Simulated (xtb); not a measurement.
## Geometry relaxation of FeSO$_{3}$ (part 1 of 3)

The run: geometry relaxation of FeSO$_{3}$. Method and program: GFN1-xTB (xtb 6.7.1).

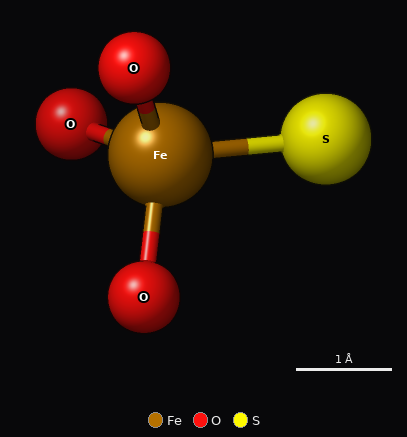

Figure 1. The structure as given in the input (ball-and-stick view, seen at a tilt). Sticks mark near contacts.

Input file (mol.coord)
```
$coord
      0.028175816518      0.100495635308     -0.021316110686  fe
     -0.002891280971     -0.056257146730      2.934650185238  o
      2.732071544678      0.035205597702     -0.990481050961  o
     -1.300452827184      2.503679245255     -0.894709730965  o
     -1.502181090988     -2.748701134574     -1.070945589348  s
$end
```

File .CHRG
```
0
```

File .UHF
```
0
```

Machine: 1 thread of AMD EPYC (Zen 3), 189 GiB of memory available, shared host.

Run as:
```bash
xtb mol.coord --gfn 1 --ohess extreme --parallel 1 > out.txt 2> xtb.err
```

The program's output
```
* xtb version 6.7.1
   ID    Z sym.   atoms
    1   26 fe     1
    2    8 o      2-4
    3   16 s      5

           -------------------------------------------------
          |                Calculation Setup                |
           -------------------------------------------------

          program call               : xtb mol.coord --gfn 1 --ohess extreme --parallel 1
          coordinate file            : mol.coord
          omp threads                :                     1

           -------------------------------------------------
          |                 G F N 1 - x T B                 |
           -------------------------------------------------

      * Hamiltonian:
        H0-scaling (s, p, d)           1.850000    2.250000    2.000000
        zeta-weighting                 0.000000
      * Dispersion:
        s8                             2.400000
        a1                             0.630000
        a2                             5.000000
        s9                             0.000000
      * Repulsion:
        kExp                           1.500000
        rExp                           1.000000
      * Coulomb:
        alpha                          2.000000
        third order                    atomic
        anisotropic                    false
      * Halogen bond correction:
        rad-scale                      1.300000
        damping                        0.440000

          ...................................................
          :                      SETUP                      :
          :.................................................:
          :  # basis functions                  32          :
          :  # atomic orbitals                  30          :
          :  # shells                           12          :
          :  # electrons                        32          :
          :  # halogen bonds                     0          :
          :  max. iterations                   250          :
          :  Hamiltonian                  GFN1-xTB          :
          :  restarted?                      false          :
          :  GBSA solvation                  false          :
          :  PC potential                    false          :
          :  electronic temp.          300.0000000     K    :
          :  accuracy                    1.0000000          :
          :  -> integral cutoff          0.2500000E+02      :
          :  -> integral neglect         0.1000000E-07      :
          :  -> SCF convergence          0.1000000E-05 Eh   :
          :  -> wf. convergence          0.2000000E-04 e    :
          :  Broyden damping             0.4000000          :
          :  net charge                          0          :
          :  unpaired electrons                  0          :
          ...................................................

 iter      E             dE          RMSdq      gap      omega  full diag
   1     -6.9543295 -0.695433E+01  0.303E+01    1.19       0.0  T
   2    -40.0330945 -0.330788E+02  0.614E+01    0.26       1.0  T
   3      4.7620232  0.447951E+02  0.345E+01    7.05       1.0  T
   4    -18.7609663 -0.235230E+02  0.113E+01    1.22       1.0  T
   5    -19.2237495 -0.462783E+00  0.124E+01    1.06       1.0  T
   6    -19.5819844 -0.358235E+00  0.720E+00    1.36       1.0  T
   7    -18.6684099  0.913575E+00  0.136E+01    2.58       1.0  T
   8    -19.3328536 -0.664444E+00  0.120E+01    2.46       1.0  T
   9    -19.9151919 -0.582338E+00  0.107E+01    1.42       1.0  T
  10    -20.0079730 -0.927811E-01  0.106E+01    1.51       1.0  T
  11    -20.1302465 -0.122273E+00  0.736E+00    2.09       1.0  T
  12    -20.3569754 -0.226729E+00  0.541E+00    1.70       1.0  T
  13    -20.3921937 -0.352183E-01  0.486E+00    1.67       1.0  T
  14    -20.5553313 -0.163138E+00  0.165E+00    1.58       1.0  T
  15    -20.5736455 -0.183142E-01  0.599E-01    1.53       1.0  T
  16    -20.5759965 -0.235099E-02  0.924E-02    1.52       1.0  T
  17    -20.5760233 -0.267244E-04  0.615E-02    1.51       1.0  T
  18    -20.5760587 -0.354434E-04  0.187E-02    1.51       2.4  T
  19    -20.5760596 -0.874262E-06  0.125E-02    1.51       3.6  T
  20    -20.5760615 -0.192368E-05  0.449E-03    1.52      10.0  T
  21    -20.5760617 -0.194705E-06  0.156E-03    1.52      28.7  T
  22    -20.5760617 -0.958891E-08  0.259E-04    1.52     172.4  T
  23    -20.5760617 -0.564963E-09  0.116E-04    1.52     386.0  T
  24    -20.5760617 -0.113396E-09  0.558E-05    1.52     800.9  T

   *** convergence criteria satisfied after 24 iterations ***

         #    Occupation            Energy/Eh            Energy/eV
      -------------------------------------------------------------
         1        2.0000           -1.0410367             -28.3281
       ...           ...                  ...                  ...
        10        2.0000           -0.6549591             -17.8223
        11        2.0000           -0.6426266             -17.4868
        12        2.0000           -0.6422074             -17.4754
        13        2.0000           -0.6333297             -17.2338
        14        2.0000           -0.6013215             -16.3628
        15        2.0000           -0.5800558             -15.7841
        16        2.0000           -0.5773463             -15.7104 (HOMO)
        17                         -0.5216563             -14.1950 (LUMO)
        18                         -0.5208488             -14.1730
        19                         -0.4548578             -12.3773
        20                         -0.4472073             -12.1691
        21                         -0.4408789             -11.9969
       ...                                ...                  ...
        30                          0.7669011              20.8684
      -------------------------------------------------------------
                  HL-Gap            0.0556900 Eh            1.5154 eV
             Fermi-level           -0.5496395 Eh          -14.9565 eV

 SCC (total)                   0 d,  0 h,  0 min,  0.021 sec
 SCC setup                      ...        0 min,  0.000 sec (  0.981%)
 Dispersion                     ...        0 min,  0.000 sec (  0.390%)
 classical contributions        ...        0 min,  0.000 sec (  0.135%)
 integral evaluation            ...        0 min,  0.004 sec ( 20.855%)
 iterations                     ...        0 min,  0.009 sec ( 43.031%)
 molecular gradient             ...        0 min,  0.007 sec ( 32.942%)
 printout                       ...        0 min,  0.000 sec (  1.488%)

         :::::::::::::::::::::::::::::::::::::::::::::::::::::
         ::                     SUMMARY                     ::
         :::::::::::::::::::::::::::::::::::::::::::::::::::::
         :: total energy             -20.422255947549 Eh    ::
         :: gradient norm              0.258596631994 Eh/a0 ::
         :: HOMO-LUMO gap              1.515401779274 eV    ::
         ::.................................................::
         :: SCC energy               -20.576061696602 Eh    ::
         :: -> electrostatic           0.092489743803 Eh    ::
         :: repulsion energy           0.155604580105 Eh    ::
         :: dispersion energy         -0.001798831052 Eh    ::
         :: halogen bond corr.         0.000000000000 Eh    ::
         :: add. restraining           0.000000000000 Eh    ::
         :: total charge              -0.000000000000 e     ::
         :::::::::::::::::::::::::::::::::::::::::::::::::::::

      -----------------------------------------------------------
     |                   =====================                   |
     |                        A N C O P T                        |
     |                   =====================                   |
     |               Approximate Normal Coordinate               |
     |                Rational Function Optimizer                |
      -----------------------------------------------------------
      -----------------------------------------------------------
     |                   =====================                   |
     |                        A N C O P T                        |
     |                   =====================                   |
     |               Approximate Normal Coordinate               |
     |                Rational Function Optimizer                |
      -----------------------------------------------------------

          ...................................................
          :                      SETUP                      :
          :.................................................:
          :   optimization level           extreme          :
          :   max. optcycles                   200          :
          :   ANC micro-cycles                  20          :
          :   degrees of freedom                 9          :
          :.................................................:
          :   RF solver                   davidson          :
          :   write xtbopt.log                true          :
          :   linear?                        false          :
          :   energy convergence         0.5000000E-07 Eh   :
          :   grad. convergence          0.5000000E-04 Eh/α :
          :   maxmium RF displ.          1.0000000          :
          :   Hlow (freq-cutoff)         0.1000000E-01      :
          :   Hmax (freq-cutoff)         5.0000000          :
          :   S6 in model hess.         20.0000000          :
          ...................................................

generating ANC from exact Hessian ...
Using Lindh-Hessian (1995)
 Shifting diagonal of input Hessian by    0.0000000000000000
 Lowest  eigenvalues of input Hessian
    0.000000    0.000000    0.000000    0.000000    0.000000    0.000000
    0.104644    0.117574    0.222027    0.299024    0.332548    0.690210
    1.599498    2.392306    2.566124
 Highest eigenvalues
    0.299024    0.332548    0.690210    1.599498    2.392306    2.566124

........................................................................
.............................. CYCLE    1 ..............................
........................................................................

 iter      E             dE          RMSdq      gap      omega  full diag
   1    -20.5760617 -0.205761E+02  0.601E-06    1.52       0.0  T
   2    -20.5760617  0.322515E-10  0.436E-05    1.52    1026.4  T
   3    -20.5760617 -0.319424E-10  0.811E-06    1.52    5515.5  T
     SCC iter.                  ...        0 min,  0.002 sec
     gradient                   ...        0 min,  0.007 sec
 * total energy  :   -20.4222559 Eh     change       -0.3838352E-10 Eh
   gradient norm :     0.2585964 Eh/α   predicted     0.0000000E+00 (-100.00%)
   displ. norm   :     0.3418209 α      lambda       -0.7257964E-01
   maximum displ.:     0.2293570 α      in ANC's #3, #6, #7, ...

........................................................................
.............................. CYCLE    2 ..............................
........................................................................

 iter      E             dE          RMSdq      gap      omega  full diag
   1    -20.4732885 -0.204733E+02  0.253E+00    1.37       0.0  T
   2    -14.7264978  0.574679E+01  0.179E+01    1.76       1.0  T
   3    -20.2600469 -0.553355E+01  0.417E+00    1.33       1.0  T
   4    -20.5383503 -0.278303E+00  0.909E-01    1.14       1.0  T
   5    -20.5455663 -0.721601E-02  0.503E-01    1.16       1.0  T
   6    -20.5462465 -0.680161E-03  0.317E-01    1.19       1.0  T
   7    -20.5474430 -0.119656E-02  0.155E-01    1.17       1.0  T
   8    -20.5477285 -0.285457E-03  0.511E-02    1.17       1.0  T
   9    -20.5477532 -0.246557E-04  0.268E-02    1.18       1.7  T
  10    -20.5477602 -0.704289E-05  0.136E-02    1.18       3.3  T
  11    -20.5477627 -0.246957E-05  0.308E-04    1.18     145.0  T
  12    -20.5477627 -0.105988E-08  0.153E-04    1.18     292.6  T
  13    -20.5477627 -0.240842E-09  0.984E-06    1.18    4544.0  T
     SCC iter.                  ...        0 min,  0.004 sec
     gradient                   ...        0 min,  0.007 sec
 * total energy  :   -20.4483190 Eh     change       -0.2606307E-01 Eh
   gradient norm :     0.0342795 Eh/α   predicted    -0.4052997E-01 (  55.51%)
   displ. norm   :     0.0634787 α      lambda       -0.1152122E-02
   maximum displ.:     0.0415916 α      in ANC's #1, #2, #6, ...

........................................................................
.............................. CYCLE    3 ..............................
........................................................................
```

Time and hardware: the xtb run behind this (5 atoms in its input) needed 0.61 s of wall time on one thread of AMD EPYC (Zen 3). The machine was shared, so the time is rough.
